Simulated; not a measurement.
# Bands by layer and vacuum level of the (110) face of zinc-blende GaP (18-atom slab)

Wanted: the bands by layer, the work function or ionisation potential, and valence spectra of the (110) face of zinc-blende GaP (18-atom slab).

Program: an electronic-structure code. Level of theory: DFT, PBEsol, plane-wave PAW, scalar-relativistic; PAW set soft_1. Results are calculated unless marked as measured.

### 1. The structure

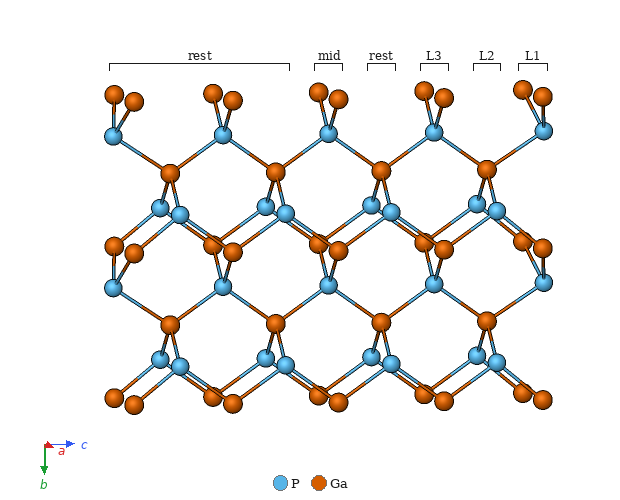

The cell as given, from the side, with the c axis across the page (phosphorus blue, gallium orange). 1×2×1 cells are drawn. Some periodic images of atoms are drawn too.

The cell holds 18 atoms: 9 P and 9 Ga. Cell: a = 3.854 Å, b = 5.451 Å, c = 29.718 Å, α = 90.0°, β = 90.0°, γ = 90.0°. It derives from GaP. How the cell was made: stoichiometric; both faces alike; atomic planes: 9. Regions: L1, 2 atoms (1 Ga and 1 P); L2, 2 atoms (1 P and 1 Ga); L3, 2 atoms (1 P and 1 Ga); mid, 2 atoms (1 Ga and 1 P); rest, 10 atoms (5 Ga and 5 P). Vacuum lies along c.

### 2. Relaxation

The cut or typed positions aren't at rest, and spectra shift with geometry, so the relaxation comes first. 6 atoms are held to stand for the bulk.

input.yaml reads:

```yaml
crystal:
  lattice:
    - [3.8544390642, 0.0, 0.0]
    - [0.0, 5.451, 0.0]
    - [0.0, 0.0, 29.717756257]
  atoms:
    - { symbol: P, position: [0.5, 0.25, 0.764450588] }
    - { symbol: Ga, position: [0.0, 0.0, 0.750990622] }
    - { symbol: Ga, position: [0.5, 0.5, 0.694552326] }
    - { symbol: P, position: [0.0, 0.75, 0.694552326] }
    - { symbol: Ga, position: [0.0, 0.0, 0.629701551] }
    - { symbol: P, position: [0.5, 0.25, 0.629701551] }
    - { symbol: Ga, position: [0.5, 0.5, 0.564850775] }
    - { symbol: P, position: [0.0, 0.75, 0.564850775] }
    - { symbol: Ga, position: [0.0, 0.0, 0.5] }
    - { symbol: P, position: [0.5, 0.25, 0.5] }
    - { symbol: Ga, position: [0.5, 0.5, 0.435149225] }
    - { symbol: P, position: [0.0, 0.75, 0.435149225] }
    - { symbol: Ga, position: [0.0, 0.0, 0.370298449] }
    - { symbol: P, position: [0.5, 0.25, 0.370298449] }
    - { symbol: Ga, position: [0.5, 0.5, 0.305447674] }
    - { symbol: P, position: [0.0, 0.75, 0.305447674] }
    - { symbol: Ga, position: [0.0, 0.0, 0.249009378] }
    - { symbol: P, position: [0.5, 0.25, 0.235549412] }
kpoints:
  mp_grid: { grid: [6, 4, 1] }
scf:
  occupations: { method: fermi_dirac, width: 0.02 }
  n_extra_bands: 14
hamiltonian:
  xc: pbesol
  pseudopotentials: { kind: paw, paw: { folder: soft_1 }, xc_functional: pbe }
output:
  forces: true
  write_potential: true
  volumetric_format: []
relax:
  f_tol: 0.03
  max_steps: 45
  constraints: [{ sites: [6, 7, 8, 9, 10, 11] }]
```

Launch:

```bash
$ dft run input.yaml --threads 4 --pin off --max-ram 11264MiB --backend cpu --events-out ev --progress --plain --runs-dir out
```

Numbers of over 12 decimals in the logs are rounded to 6 here.

What it wrote:

```text
scf.n_extra_bands = 14 over 81 filled bands (N_el = 162.0): the run solves 95 bands
Engine: dft, aarch64-unknown-linux-gnu
Pseudopotentials: kind: paw
Pseudopotential: P, paw, valence charge 5, recommended cutoff 420 eV (normal), soft_1/P.paw
Pseudopotential: Ga, paw, valence charge 13, recommended cutoff 420 eV (normal), soft_1/Ga.paw
Functional definition: PBEsol
  exchange = pbesol_x
  correlation = pbesol_c
Crystal: 18 atoms, lattice volume = 624.386 Å³
Basis set: ecut = 420 eV, 12205 PW (Γ), exchange–correlation on 54×80×400 points (8 copies of the dense FFT grid, shifted against one another)
Bands: 95, of which v1, the nominal top of the filled ones, is band 81 counted from 1 (80 counted from 0)
Symmetry: 4 space group operations
Space group: Pmm2 (ITA 25), of the structure as read, at distance tolerance 8.5e-5 Å
k-points: 12 of 24 (time reversal used)
Non-local potential: P, projectors of the file, l = 0: 2, l = 1: 2, l = 2: 1
Non-local potential: Ga, projectors of the file, l = 0: 2, l = 1: 2, l = 2: 3, l = 3: 1
PAW form: soft (Blöchl's): semilocal exchange-correlation on the pseudo side does not see the compensation charge
PAW frozen core: P, regenerated for the run's functional, and the local potential with it (the file was generated under x = pbe(κ = 0.804, μ = 0.219515), c = pbe(β = 0.066725))
PAW frozen core: Ga, regenerated for the run's functional, and the local potential with it (the file was generated under x = pbe(κ = 0.804, μ = 0.219515), c = pbe(β = 0.066725))
PAW one-centre angular grid: P, 110 points (default); XC on 64 Gauss nodes
PAW one-centre angular grid: Ga, 590 points (default); XC on 64 Gauss nodes
Initial density: superposition of atomic densities (neutral atoms: chi_scale 0, normalization atom)
Initial wavefunctions: pseudopotential atomic-orbital guess
Functional: x = pbesol(κ = 0.804, μ = 0.123457), c = pbesol(β = 0.046)
SCF iter   1: F=—  HF=-40355.943563 eV  |F-HF|=—  |Δ(HF+E_count)|=         —  Δρ=3.58e-2  dr2=9.83e0  ethr=3.10e-3  ⟨swp⟩=9.5  Hψ=5623  notcnv=0  defer=5
preconditioner: auto → Resta (q_TF=auto, 2.179 Å⁻¹)  ε∞=3.2  [insulator: Δε(μ)=1.684 eV  Ē_g=12.802 eV  σ=0.020 eV  W_gap=1.00  n_scr=116 (ndim 8)  ℏωp=18.9 eV  f_vac=0.376  D(μ)=0.00/eV (n_scr^D=0)  ε∞_Penn≈3.2  vacuum switching on, ρ_ref=1.2e-2 e/Å³]
SCF iter   2: F=—  HF=-40353.478791 eV  |F-HF|=—  |Δ(HF+E_count)|=    2.46e0  Δρ=1.92e-2  dr2=1.74e0  ethr=3.10e-3  ⟨swp⟩=3.8  Hψ=2412  notcnv=0  defer=90
SCF iter   3: F=—  HF=-40353.291077 eV  |F-HF|=—  |Δ(HF+E_count)|=   1.88e-1  Δρ=5.68e-3  dr2=3.88e-1  ethr=1.07e-3  ⟨swp⟩=3.2  Hψ=2169  notcnv=0  defer=90
SCF iter   4: F=—  HF=-40353.202517 eV  |F-HF|=—  |Δ(HF+E_count)|=   8.86e-2  Δρ=2.30e-3  dr2=8.95e-2  ethr=2.39e-4  ⟨swp⟩=3.4  Hψ=2432  notcnv=0  defer=94
SCF iter   5: F=—  HF=-40353.201969 eV  |F-HF|=—  |Δ(HF+E_count)|=   5.49e-4  Δρ=9.88e-4  dr2=2.32e-2  ethr=5.53e-5  ⟨swp⟩=3.9  Hψ=1433  notcnv=0  defer=94
SCF iter   6: F=—  HF=-40353.199925 eV  |F-HF|=—  |Δ(HF+E_count)|=   2.04e-3  Δρ=3.70e-4  dr2=9.57e-4  ethr=1.43e-5  ⟨swp⟩=3.0  Hψ=2110  notcnv=0  defer=94
SCF iter   7: F=—  HF=-40353.200626 eV  |F-HF|=—  |Δ(HF+E_count)|=   7.01e-4  Δρ=1.13e-4  dr2=1.24e-4  ethr=5.91e-7  ⟨swp⟩=2.7  Hψ=2132  notcnv=0  defer=94
SCF iter   8: F=-40353.200681 eV  HF=-40353.200697 eV  |F-HF|=1.56e-5  |Δ(HF+E_count)|=   7.06e-5  Δρ=3.82e-5  dr2=1.62e-5  ethr=1.39e-8  ⟨swp⟩=12.0  Hψ=12154  notcnv=0
SCF 1 converged in 8 iterations: F = -40353.200681 eV  dr2 = 1.62e-5
  greatest PAW one-centre occupation: 0.995 electrons in one spin orbital (limit 2), on the Ga atom at site 1 (counted from 0), in its partial waves of l = 2
relax step   1: F+E_penalty+E_count = -40353.20068115 eV  Δ(F+E_penalty+E_count) = +0.000e0 eV  max|allowed force component| = 2.732e0 eV/Å  Δτ_max = 0.0000 Å  (8 SCF iters, dr2 threshold 2.25e-5 eV, accepted)
Initial density: handed on by an earlier stage of this run
Initial wavefunctions: those handed on with the density
iter 1 solved again at ethr=1.31e-4 eV; its pass at ethr=3.10e-3 eV (dr2=2.13e-1 eV) is discarded
SCF iter   1: F=—  HF=-40354.062787 eV  |F-HF|=—  |Δ(HF+E_count)|=         —  Δρ=7.93e-3  dr2=2.18e-1  ethr=1.31e-4  ⟨swp⟩=1.9  Hψ=4227  notcnv=0  defer=86
preconditioner: auto → Resta (q_TF=auto, 2.179 Å⁻¹)  ε∞=3.0  [insulator: Δε(μ)=1.213 eV  Ē_g=13.325 eV  σ=0.020 eV  W_gap=1.00  n_scr=116 (ndim 8)  ℏωp=18.9 eV  f_vac=0.391  D(μ)=0.00/eV (n_scr^D=0)  ε∞_Penn≈3.0  vacuum switching on, ρ_ref=1.3e-2 e/Å³]
SCF iter   2: F=—  HF=-40354.031550 eV  |F-HF|=—  |Δ(HF+E_count)|=   3.12e-2  Δρ=3.80e-3  dr2=6.49e-2  ethr=1.31e-4  ⟨swp⟩=3.6  Hψ=1487  notcnv=0  defer=86
SCF iter   3: F=—  HF=-40354.029401 eV  |F-HF|=—  |Δ(HF+E_count)|=   2.15e-3  Δρ=1.57e-3  dr2=3.17e-2  ethr=4.01e-5  ⟨swp⟩=3.2  Hψ=1502  notcnv=0  defer=91
SCF iter   4: F=—  HF=-40354.027702 eV  |F-HF|=—  |Δ(HF+E_count)|=   1.70e-3  Δρ=3.30e-4  dr2=1.38e-3  ethr=1.96e-5  ⟨swp⟩=2.3  Hψ=1368  notcnv=0  defer=92
SCF iter   5: F=—  HF=-40354.027970 eV  |F-HF|=—  |Δ(HF+E_count)|=   2.69e-4  Δρ=1.42e-4  dr2=1.82e-4  ethr=8.53e-7  ⟨swp⟩=2.0  Hψ=1792  notcnv=0  defer=92
SCF iter   6: F=-40354.027966 eV  HF=-40354.027971 eV  |F-HF|=4.47e-6  |Δ(HF+E_count)|=   7.11e-7  Δρ=5.00e-5  dr2=1.85e-5  ethr=6.17e-8  ⟨swp⟩=11.7  Hψ=11800  notcnv=0
SCF 2 converged in 6 iterations: F = -40354.027966 eV  dr2 = 1.85e-5
  greatest PAW one-centre occupation: 0.995 electrons in one spin orbital (limit 2), on the Ga atom at site 16 (counted from 0), in its partial waves of l = 2
relax step   2: F+E_penalty+E_count = -40354.02796649 eV  Δ(F+E_penalty+E_count) = -8.273e-1 eV  max|allowed force component| = 9.258e-1 eV/Å  Δτ_max = 0.1937 Å  (6 SCF iters, dr2 threshold 1.00e-4 eV, accepted)
SCF iter   1: F=—  HF=-40354.209498 eV  |F-HF|=—  |Δ(HF+E_count)|=         —  Δρ=6.91e-3  dr2=1.74e-1  ethr=1.08e-3  ⟨swp⟩=5.2  Hψ=3181  notcnv=0  defer=62
preconditioner: auto → Resta (q_TF=auto, 2.179 Å⁻¹)  ε∞=3.0  [insulator: Δε(μ)=1.030 eV  Ē_g=13.339 eV  σ=0.020 eV  W_gap=1.00  n_scr=116 (ndim 8)  ℏωp=18.9 eV  f_vac=0.396  D(μ)=0.00/eV (n_scr^D=0)  ε∞_Penn≈3.0  vacuum switching on, ρ_ref=1.3e-2 e/Å³]
SCF iter   2: F=—  HF=-40354.181051 eV  |F-HF|=—  |Δ(HF+E_count)|=   2.84e-2  Δρ=3.20e-3  dr2=4.07e-2  ethr=1.07e-4  ⟨swp⟩=3.3  Hψ=2478  notcnv=0  defer=81
SCF iter   3: F=—  HF=-40354.180363 eV  |F-HF|=—  |Δ(HF+E_count)|=   6.88e-4  Δρ=1.34e-3  dr2=1.55e-2  ethr=2.51e-5  ⟨swp⟩=3.2  Hψ=1437  notcnv=0  defer=81
SCF iter   4: F=—  HF=-40354.180845 eV  |F-HF|=—  |Δ(HF+E_count)|=   4.83e-4  Δρ=3.35e-4  dr2=1.98e-3  ethr=9.54e-6  ⟨swp⟩=2.2  Hψ=1373  notcnv=0  defer=81
SCF iter   5: F=—  HF=-40354.181117 eV  |F-HF|=—  |Δ(HF+E_count)|=   2.72e-4  Δρ=1.44e-4  dr2=3.80e-4  ethr=1.22e-6  ⟨swp⟩=2.0  Hψ=1994  notcnv=0  defer=81
SCF iter   6: F=-40354.181093 eV  HF=-40354.181086 eV  |F-HF|=6.35e-6  |Δ(HF+E_count)|=   3.08e-5  Δρ=4.64e-5  dr2=1.21e-5  ethr=3.31e-8  ⟨swp⟩=11.8  Hψ=11762  notcnv=0
SCF 3 converged in 6 iterations: F = -40354.181093 eV  dr2 = 1.21e-5
  Residual-converged pass: ⟨swp⟩=1.0  Hψ=1188  notcnv=0  max |occ|·‖R‖ = 7.1e-9 eV (tolerance 1.0e-8 eV)  dr2=1.21e-5  dr2_onsite=2.94e-6  max |Δocc| = 3.4e-22
relax step   3: F+E_penalty+E_count = -40354.18109259 eV  Δ(F+E_penalty+E_count) = -1.531e-1 eV  max|allowed force component| = 1.287e-1 eV/Å  Δτ_max = 0.1934 Å  (6 SCF iters, dr2 threshold 5.36e-5 eV, accepted)
SCF iter   1: F=—  HF=-40354.194327 eV  |F-HF|=—  |Δ(HF+E_count)|=         —  Δρ=3.30e-3  dr2=2.73e-2  ethr=2.58e-4  ⟨swp⟩=4.8  Hψ=2380  notcnv=0  defer=87
preconditioner: auto → Resta (q_TF=auto, 2.179 Å⁻¹)  ε∞=3.0  [insulator: Δε(μ)=0.981 eV  Ē_g=13.320 eV  σ=0.020 eV  W_gap=1.00  n_scr=116 (ndim 8)  ℏωp=18.9 eV  f_vac=0.395  D(μ)=0.00/eV (n_scr^D=0)  ε∞_Penn≈3.0  vacuum switching on, ρ_ref=1.3e-2 e/Å³]
SCF iter   2: F=—  HF=-40354.190496 eV  |F-HF|=—  |Δ(HF+E_count)|=   3.83e-3  Δρ=1.66e-3  dr2=7.14e-3  ethr=1.69e-5  ⟨swp⟩=2.2  Hψ=1655  notcnv=0  defer=87
SCF iter   3: F=—  HF=-40354.190326 eV  |F-HF|=—  |Δ(HF+E_count)|=   1.71e-4  Δρ=2.48e-4  dr2=5.04e-3  ethr=4.41e-6  ⟨swp⟩=2.6  Hψ=1654  notcnv=0  defer=87
SCF iter   4: F=—  HF=-40354.189828 eV  |F-HF|=—  |Δ(HF+E_count)|=   4.98e-4  Δρ=1.09e-4  dr2=1.54e-4  ethr=3.11e-6  ⟨swp⟩=2.5  Hψ=1314  notcnv=0  defer=87
SCF iter   5: F=—  HF=-40354.189538 eV  |F-HF|=—  |Δ(HF+E_count)|=   2.90e-4  Δρ=2.79e-5  dr2=6.18e-6  ethr=9.50e-8  ⟨swp⟩=2.0  Hψ=1565  notcnv=0  defer=87
SCF iter   6: F=-40354.189537 eV  HF=-40354.189538 eV  |F-HF|=4.13e-7  |Δ(HF+E_count)|=   2.40e-7  Δρ=1.06e-5  dr2=8.59e-7  ethr=6.39e-10  ⟨swp⟩=12.1  Hψ=11936  notcnv=0
SCF 4 converged in 6 iterations: F = -40354.189537 eV  dr2 = 8.59e-7
relax step   4: F+E_penalty+E_count = -40354.18953717 eV  Δ(F+E_penalty+E_count) = -8.445e-3 eV  max|allowed force component| = 4.721e-2 eV/Å  Δτ_max = 0.0522 Å  (6 SCF iters, dr2 threshold 1.04e-6 eV, accepted)
SCF iter   1: F=—  HF=-40354.190571 eV  |F-HF|=—  |Δ(HF+E_count)|=         —  Δρ=6.82e-4  dr2=1.30e-3  ethr=5.94e-6  ⟨swp⟩=4.1  Hψ=2659  notcnv=0  defer=82
preconditioner: auto → Resta (q_TF=auto, 2.179 Å⁻¹)  ε∞=3.0  [insulator: Δε(μ)=0.975 eV  Ē_g=13.316 eV  σ=0.020 eV  W_gap=1.00  n_scr=116 (ndim 8)  ℏωp=18.9 eV  f_vac=0.395  D(μ)=0.00/eV (n_scr^D=0)  ε∞_Penn≈3.0  vacuum switching on, ρ_ref=1.3e-2 e/Å³]
SCF iter   2: F=—  HF=-40354.190398 eV  |F-HF|=—  |Δ(HF+E_count)|=   1.74e-4  Δρ=3.31e-4  dr2=3.56e-4  ethr=8.01e-7  ⟨swp⟩=2.1  Hψ=1486  notcnv=0  defer=78
SCF iter   3: F=—  HF=-40354.190383 eV  |F-HF|=—  |Δ(HF+E_count)|=   1.45e-5  Δρ=1.35e-4  dr2=1.53e-4  ethr=2.20e-7  ⟨swp⟩=2.0  Hψ=1300  notcnv=0  defer=78
SCF iter   4: F=—  HF=-40354.190374 eV  |F-HF|=—  |Δ(HF+E_count)|=   8.69e-6  Δρ=2.13e-5  dr2=6.11e-6  ethr=9.44e-8  ⟨swp⟩=2.0  Hψ=1269  notcnv=0  defer=78
SCF iter   5: F=—  HF=-40354.190097 eV  |F-HF|=—  |Δ(HF+E_count)|=   2.78e-4  Δρ=7.86e-6  dr2=1.39e-6  ethr=3.77e-9  ⟨swp⟩=2.2  Hψ=1779  notcnv=0  defer=78
SCF iter   6: F=-40354.190097 eV  HF=-40354.190097 eV  |F-HF|=2.19e-9  |Δ(HF+E_count)|=   1.66e-7  Δρ=1.97e-6  dr2=3.61e-8  ethr=6.17e-11  ⟨swp⟩=9.2  Hψ=9724  notcnv=0
SCF 5 converged in 6 iterations: F = -40354.190097 eV  dr2 = 3.61e-8
relax step   5: F+E_penalty+E_count = -40354.19009664 eV  Δ(F+E_penalty+E_count) = -5.595e-4 eV  max|allowed force component| = 1.716e-2 eV/Å  Δτ_max = 0.0119 Å  (6 SCF iters, accepted)
NSCF: frozen V_eff on 12 k-points
the band table was solved once a step of the walk had ended and its energy, with any forces and stress, was formed, with the checks that follow a solve (5895 applications of the Hamiltonian). They found nothing against the state; the energy, forces and stress were not computed again (output.eigenvalues in the input reference)
WARN: The output density's exchange-correlation potential varies sharply where the density is thin. Do not read a vacuum level from v_tot or v_xc, or from such a field of the output density. On a cell that repeats whose density bears no net charge and no dipole along the vacuum's axis use v_es (v_loc + v_h of the components); under efield.dipole_correction with no amplitude use v_es + v_field, which holds any externa [...]
SCF converged after 6 iterations
Free energy (F): -40354.190097 eV
Harris-Foulkes:  -40354.190097 eV  (|F-HF|=2.19e-9)
Internal energy: -40354.190097 eV  (E = F + TS)
E sigma→0 (E₀):  -40354.190097 eV
Fermi energy:    2.330539 eV
--- Per-component energies (eV) ---
  E_band       = -1364.971340
  E_kinetic    = 1620.294385
  E_local      = -117732.658204  (includes V_loc(G=0)·N_el)
  E_nonlocal   = -535.986729
  E_hartree    = 60032.087813
  E_xc         = -1212.745412
  E_vxc        = -1050.980287  (∫ρ·V_xc dr)
  E_paw        = -22455.822892  (= ΣΔE_a)
  E_vpaw       = -3729.827271  (= ΣTr[D̂ρ^β])
  E_aug_tail   = -0.001867  (compensation charges beyond the density's cutoff)
  E_ewald      = 39922.461132
  E_core_change = 8.181677  (= ΣΔE_core)
  E_smearing   = -0.000000  (= −TS)
  E_closure    = 0.000000  (closes the sum)
  Σ components = -40354.190097   (vs F -40354.190097, Δ=0.00e0)
--- Forces (eV/Å), atoms counted from 1 ---
  atom   1  P      0.00000000     0.00319048     0.00100950
  atom   2  Ga     0.00000000    -0.00334505    -0.00512901
  atom   3  Ga     0.00000000    -0.00232530    -0.01470013
  atom   4  P      0.00000000     0.00332491     0.01027465
  atom   5  Ga     0.00000000    -0.00369432    -0.00217895
  atom   6  P      0.00000000    -0.00503481     0.01715815
  atom   7  Ga     0.00000000     0.00661293     0.02981356
  atom   8  P     -0.00000000    -0.00326894    -0.10696303
  atom   9  Ga     0.00000000    -0.00922828     0.00000000
  atom  10  P      0.00000000     0.01827147     0.00000000
  atom  11  Ga     0.00000000     0.00661293    -0.02981356
  atom  12  P     -0.00000000    -0.00326894     0.10696303
  atom  13  Ga     0.00000000    -0.00369432     0.00217895
  atom  14  P      0.00000000    -0.00503481    -0.01715815
  atom  15  Ga     0.00000000    -0.00232530     0.01470013
  atom  16  P      0.00000000     0.00332491    -0.01027465
  atom  17  Ga     0.00000000    -0.00334505     0.00512901
  atom  18  P      0.00000000     0.00319048    -0.00100950
  max |Σ_I F_I| component: 3.70e-5 eV/Å
--- Band table (eV; the first three rows and the last of 12) ---
  k-point 0: bands = [... 77 lower, 1.5948, 1.6899, 1.7448, 1.8459, 3.4439, 3.5871, 3.6084, 3.9263, ... 10 higher]
  k-point 1: bands = [... 77 lower, 1.2397, 1.2515, 1.4086, 1.4383, 3.4631, 3.6657, 3.9176, 4.0308, ... 10 higher]
  k-point 2: bands = [... 77 lower, 0.7871, 0.8246, 1.0759, 1.0794, 3.3631, 3.4504, 3.6287, 4.0501, ... 10 higher]
  k-point 11: bands = [... 77 lower, 0.5605, 0.6505, 1.0421, 1.1801, 3.2558, 3.7005, 3.9679, 4.7253, ... 10 higher]
--- Relaxed structure (5 steps of the walk, 5 accepted, 0 SCFs on fresh bases) ---
  F+E_penalty+E_count = -40354.19009664 eV   max|allowed force component| = 1.716e-2 eV/Å
  atoms:
    - { symbol: P, position: [0.5, 0.278132, 0.765536] }
    - { symbol: Ga, position: [0, 0.071330, 0.744271] }
    - { symbol: Ga, position: [0.5, 0.497751, 0.696681] }
    - { symbol: P, position: [0, 0.747291, 0.693593] }
    - { symbol: Ga, position: [0.0, 0.00275578, 0.628859] }
    - { symbol: P, position: [0.5, 0.253638, 0.630070] }
    - { symbol: Ga, position: [0.5, 0.500000, 0.564851] }
    - { symbol: P, position: [0.0, 0.750000, 0.564851] }
    - { symbol: Ga, position: [0.0, 0.0, 0.500000] }
    - { symbol: P, position: [0.5, 0.250000, 0.500000] }
    - { symbol: Ga, position: [0.5, 0.500000, 0.435149] }
    - { symbol: P, position: [0.0, 0.750000, 0.435149] }
    - { symbol: Ga, position: [0.0, 0.00275578, 0.371141] }
    - { symbol: P, position: [0.5, 0.253638, 0.369930] }
    - { symbol: Ga, position: [0.5, 0.497751, 0.303319] }
    - { symbol: P, position: [0, 0.747291, 0.306407] }
    - { symbol: Ga, position: [0, 0.071330, 0.255729] }
    - { symbol: P, position: [0.5, 0.278132, 0.234464] }
```

Elapsed: 83 s, on 4 threads of Arm Neoverse V2, shared host; peak memory 1.6 GiB; 5.4 min of CPU time.

Relaxation path:

| step | energy less that of the first step (eV) | largest force component (eV/Å) |
| --- | --- | --- |
| 1 | 0.0000 | 2.7318 |
| 2 | -0.8273 | 0.9258 |
| 3 | -0.9804 | 0.1287 |
| 4 | -0.9889 | 0.0472 |
| 5 | -0.9894 | 0.0172 |

Forces are held to the 4 operations that the run works with; a distortion that breaks them can't arise in this run.

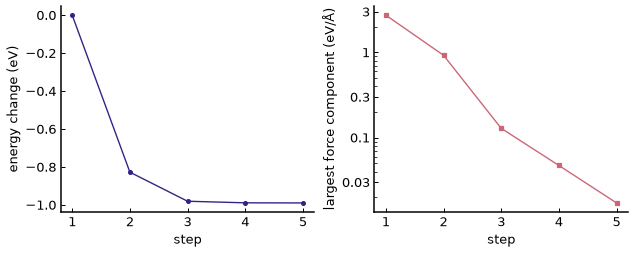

Energy and largest force along the relaxation.

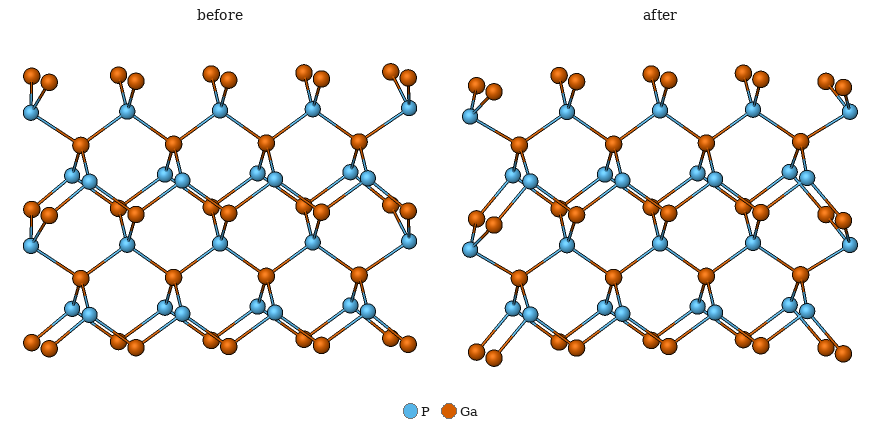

Before and after, at one scale.

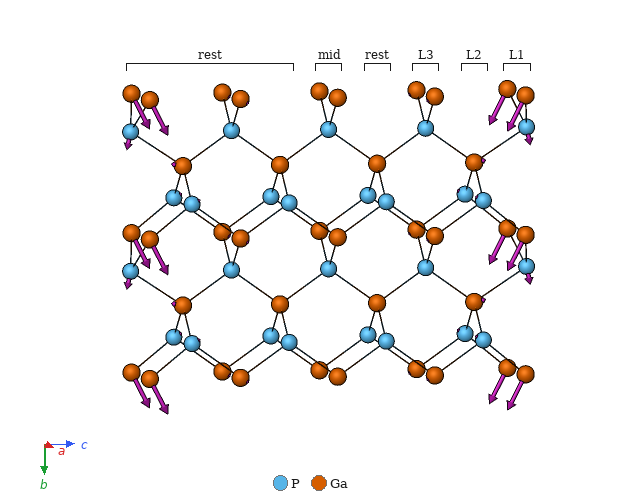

Displacements in the relaxation, exaggerated; the longest in the cell stands for 0.44 Å. 1×2×1 cells are drawn. Some periodic images of atoms are drawn too.

The atoms that moved most (Å):

| atom | dx | dy | dz | length |
| --- | --- | --- | --- | --- |
| Ga2 | 0.000 | 0.389 | -0.200 | 0.437 |
| Ga17 | 0.000 | 0.389 | 0.200 | 0.437 |
| P18 | 0.000 | 0.153 | -0.032 | 0.157 |
| P1 | 0.000 | 0.153 | 0.032 | 0.157 |
| Ga15 | 0.000 | -0.012 | -0.063 | 0.064 |
| Ga3 | 0.000 | -0.012 | 0.063 | 0.064 |
| P4 | 0.000 | -0.015 | -0.028 | 0.032 |
| P16 | 0.000 | -0.015 | 0.028 | 0.032 |

A gap read on the k-mesh alone can miss the band edges.

This step gave:

```
free energy                                                         : -40354.1901 eV
Fermi energy                                                        : 2.331 eV
symmetry operations                                                 : 4
gap on the k-mesh                                                   : 0.9698 eV
ionisation potential, upper face                                    : 5.309 eV
upper vacuum level less the lowest empty level (Kohn–Sham affinity) : 4.339 eV
ionisation potential, lower face                                    : 5.309 eV
```

The relaxation ends 55 meV an atom lower, with a largest force component of 0.017 eV/Å on the free atoms.

[end of part 1 of 2]

[Logs are printed without paths, hosts, clocks, repeated set-up lines and the standing remarks that a program may print on its own settings, such as how far it seeks lower states.]

[Hosts, paths, dates, database ids (printed as entryN), source tags and the programs' standing remarks are cut or masked in the printed files.]

[Maps of the electrostatic potential energy from the program leave out the sawtooth potential of an applied field or a dipole correction, so their vacuum need not be flat; work functions include it.]
